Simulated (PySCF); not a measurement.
**C2H5 (SMILES [CH2]C) at 6 levels**

We compute a comparison of 6 runs (UB2PLYP/STO-6G, UPBE/STO-6G, USVWN5/STO-6G, UCCSDT/STO-6G, UCISD/STO-6G, FCI/STO-6G) of C2H5. Input form: a Python script.

Program for the calculation: PySCF 2.14.0.

2 further runs of the same task are left out: 2 set aside as unsound or not needed.

## 1. Starting point

C2H5: 7 atoms, total charge 0, spin state doublet. SMILES: `[CH2]C`. The C2–H5 distance was set to 1.962 Å, away from the relaxed value. At this shape a bond of the SMILES string is far longer than usual.

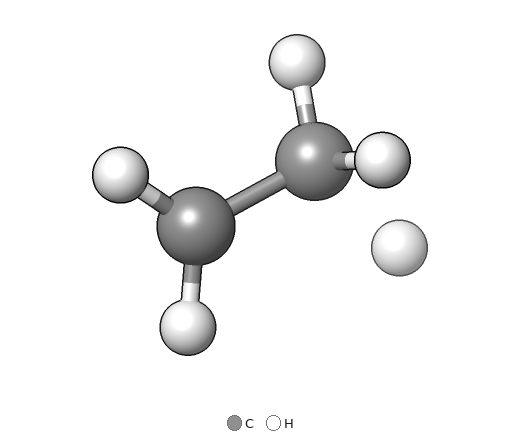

Viewed from a chosen angle; carbon grey, hydrogen white.

## 2. The energy at UB2PLYP/STO-6G (run 1)

calc.py reads:

```python
from pyscf import gto, dft, mp

mol = gto.Mole()
mol.atom = [
    ('C', (-0.910251, -0.997259, 0.435157)),
    ('C', (-0.690281, 0.444141, 0.242857)),
    ('H', (-1.904071, -1.399059, 0.455777)),
    ('H', (-0.091651, -1.645699, 0.677217)),
    ('H', (1.075180, 0.795660, -0.537040)),
    ('H', (-0.726591, 0.985141, 1.199357)),
    ('H', (-1.460201, 0.879711, -0.393613)),
]
mol.verbose = 3
mol.basis = 'sto-6g'
mol.max_memory = 1860
mol.spin = 1
mol.build()

mf = dft.UKS(mol, xc='0.53*HF + 0.47*B88, 0.73*LYP')
mf.conv_tol = 1e-10
mf.grids.level = 5
mf.kernel()
if not mf.converged:
    mf = mf.newton().run(mf.mo_coeff, mf.mo_occ)

pt = mp.MP2(mf, frozen=2).run()
e_final = mf.e_tot + 0.27 * pt.e_corr
print('PT2 part  %.8f' % (0.27 * pt.e_corr))
print('E(%s) = %.9f' % ('B2PLYP', e_final))
```

Command:

```bash
$ OMP_NUM_THREADS=1 python calc.py
```

Log:

```text
WARN: HOMO -0.069851580412449 >= LUMO -0.0698515804124485

converged SCF energy = -78.6141419578877  <S^2> = 1.2482647  2S+1 = 2.4480725
E(UMP2) = -78.7263227237698  E_corr = -0.11218076588206
E(SCS-UMP2) = -78.7383488113807  E_corr = -0.124206853492996
PT2 part  -0.03028881
E(B2PLYP) = -78.644430765
```

It took 6.3 s on 1 thread of Arm Neoverse V1, shared host; peak memory 0.19 GiB.

## 3. A single-point energy at UPBE/STO-6G (run 2)

calc.py reads:

```python
from pyscf import gto, dft

molecule = gto.M(
    atom='''
C     -1.720125    -1.884546     0.822328
C     -1.304442     0.839305     0.458933
H     -3.598173    -2.643838     0.861294
H     -0.173195    -3.109920     1.279755
H      2.031796     1.503579    -1.014859
H     -1.373058     1.861647     2.266456
H     -2.759380     1.662413    -0.743821
''',
    basis='sto-6g',
    verbose=3,
    unit='bohr',
    spin=1,
    max_memory=1860,
)

myscf = dft.UKS(molecule)
myscf.xc = 'pbe'
myscf.grids.level = 5
myscf.conv_tol = 1e-10
myscf.kernel()
if not myscf.converged:
    myscf = myscf.newton().run(myscf.mo_coeff, myscf.mo_occ)

e_tot = myscf.e_tot
print(f'total energy: {e_tot:.8f} hartree')
```

Command:

```bash
$ OMP_NUM_THREADS=1 python calc.py
```

Log:

```text
WARN: HOMO -0.122183041781679 >= LUMO -0.12218304178168

converged SCF energy = -78.6898038662162  <S^2> = 0.8316887  2S+1 = 2.0800853
total energy: -78.68980387 hartree
```

Wall time 5.7 s (1 thread of Arm Neoverse V1, shared host); peak memory 0.19 GiB.

Runs 3 to 5 aren't shown in full; the table further down has their settings and results.

## 4. The energy at FCI/STO-6G (run 6)

input.py reads:

```python
from pyscf import gto, scf, mcscf

system = gto.M(
    atom=[
    ('C', (-0.910251, -0.997259, 0.435157)),
    ('C', (-0.690281, 0.444141, 0.242857)),
    ('H', (-1.904071, -1.399059, 0.455777)),
    ('H', (-0.091651, -1.645699, 0.677217)),
    ('H', (1.075180, 0.795660, -0.537040)),
    ('H', (-0.726591, 0.985141, 1.199357)),
    ('H', (-1.460201, 0.879711, -0.393613)),
],
    spin=1,
    max_memory=1860,
    charge=0,
    verbose=4,
    basis='sto-6g',
)

mf = scf.ROHF(system)
mf.conv_tol = 1e-10
mf.kernel()
if not mf.converged:
    mf = mf.newton().run(mf.mo_coeff, mf.mo_occ)

cas = mcscf.CASCI(mf, mf.mo_coeff.shape[-1] - 2, (system.nelec[0] - 2, system.nelec[1] - 2))  # full CI above the frozen core
cas.fix_spin_(ss=0.75)
cas.kernel()
energy = cas.e_tot
print(f'total energy: {energy:.8f} hartree')
```

Command:

```bash
$ OMP_NUM_THREADS=1 python input.py
```

Log:

```text
PySCF version 2.14.0

[... 61 lines left out ...]
converged SCF energy = -78.1983229158117
[... 1 line left out ...]
******** <class 'pyscf.mcscf.casci.CASCI'> ********
CAS (7e+6e, 13o), ncore = 2, nvir = 0
natorb = False
canonicalization = True
sorting_mo_energy = False
******** <class 'pyscf.fci.addons.SpinPenaltyFCISolver'> ********
max. cycles = 200
conv_tol = 1e-08
davidson only = True
linear dependence = 1e-12
level shift = 0.001
max iter space = 12
nroots = 1
pspace_size = 400
spin = None
Density matrix diagonal elements [1.98089491 1.97640638 1.97400319 1.96916991 1.9709816  1.71728988
 1.00094475 0.28952023 0.02716621 0.02647404 0.02440299 0.02226114
 0.02048477]
CASCI converged
CASCI E = -78.4036240163746  E(CI) = -35.1220184507495  S^2 = 0.7500000
total energy: -78.40362402 hartree
```

Wall time 1.8 min (1 thread of Arm Neoverse V1, shared host); peak memory 0.76 GiB.

## 5. The series

```tsv
run	level	frozen core orbitals	integration grid	energy (Eh)	dipole moment (D) of the reference	HOMO energy (eV)	LUMO energy (eV)	wall time
1	UB2PLYP/STO-6G	2	5	-78.644431	0.51	-6.10	4.07	6.3 s
2	UPBE/STO-6G	–	5	-78.689804	0.68	-2.79	-0.07	5.7 s
3	USVWN5/STO-6G	–	5	-78.009928	0.59	-2.37	-0.32	4.2 s
4	UCCSDT/STO-6G	2	–	-78.403479	0.68	-7.40	5.35	3.9 s
5	UCISD/STO-6G	2	–	-78.380151	0.68	-7.40	5.35	1 s
6	FCI/STO-6G	2	–	-78.403624	0.69	–	–	1.8 min
```

## 6. What came out

```
                                          quantity         value
                               run 6: total energy  -78.40362 Eh
       run 6: dipole moment (Hartree–Fock density)        0.69 D
run 6: correlation energy (2 core orbitals frozen)    -205.3 mEh
```

In words: Against full CI in this basis: UCCSDT +0.1 mEh; UCISD +23.5 mEh. Over runs 1, 2, 3 the dipole moment (its size) runs from 0.51 D (UB2PLYP/STO-6G) to 0.68 D (UPBE/STO-6G). A double hybrid's value is that of its SCF part. Totals of different functionals can't be ranked against each other. In runs 1, 2, 3, 4, 5, 6 the basis is minimal, so the values are rough. Spin contamination of the reference: run 1 ⟨S²⟩ = 1.25. All runs together took 2.1 min, the longest 1.8 min.
